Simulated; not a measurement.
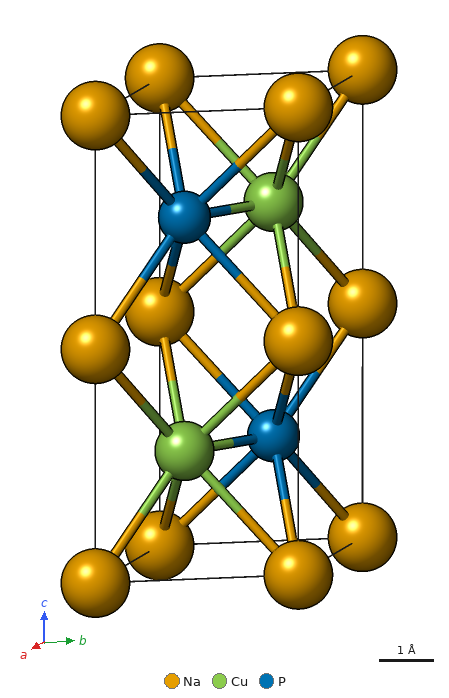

We look at a ball-and-stick model of the crystal slightly off an axis. Lines trace the edges of the conventional unit cell.

NaCuP, ZrBeSi type, space group P6_3/mmc (No. 194), a = 3.868 Å, b = 3.868 Å, c = 8.877 Å, α = 90.00°, β = 90.00°, γ = 120.00°. Starting structure: a structure type filled with these elements by a generator (whether the compound takes this form wasn't checked). Earlier steps of the study may have refined or changed the cell and positions. It was the input of a calculation with the program.

This one geometry was computed with an electronic-structure code (DFT, plane waves, PAW) at three levels of theory: PBE, LDA and r2SCAN.

Q: Which level gives the highest pressure at this volume, and what does that say about its equilibrium volume?

A: Highest: PBE (0.0 GPa), which points to the largest equilibrium volume. Lowest, with the smallest volume: LDA (-4.7 GPa). Levels within 0.5 GPa of each other can't be told apart.

Q: How does the band gap change with the level of theory?

A: All levels give a metal.

Q: Collect the results in a table.

A:
| level | cutoff (eV) | k-mesh of the run's cell | gap (eV) | pressure (GPa) |
| --- | --- | --- | --- | --- |
| PBE | 420 | 12×12×4 | metal | 0.0 |
| LDA | 420 | 12×12×4 | metal | -4.7 |
| r2SCAN | 500 | 12×12×4 | metal | -1.8 |

Gaps are taken on the k-mesh, the band path or extra points of each run.

Wall-clock times with 6 atoms in the input: PBE single point, 27 s; LDA single point, 28 s; r2SCAN single point, 46 s. They ran on 4 threads of Arm Neoverse V1. Launch command: `dft run input.yaml --threads 4 --pin off --max-ram 8192MiB --backend cpu --events-out ev --progress --plain --runs-dir out`. The times give a sense of scale, and aren't a controlled comparison. The hosts were shared with other jobs. The program was a development build.
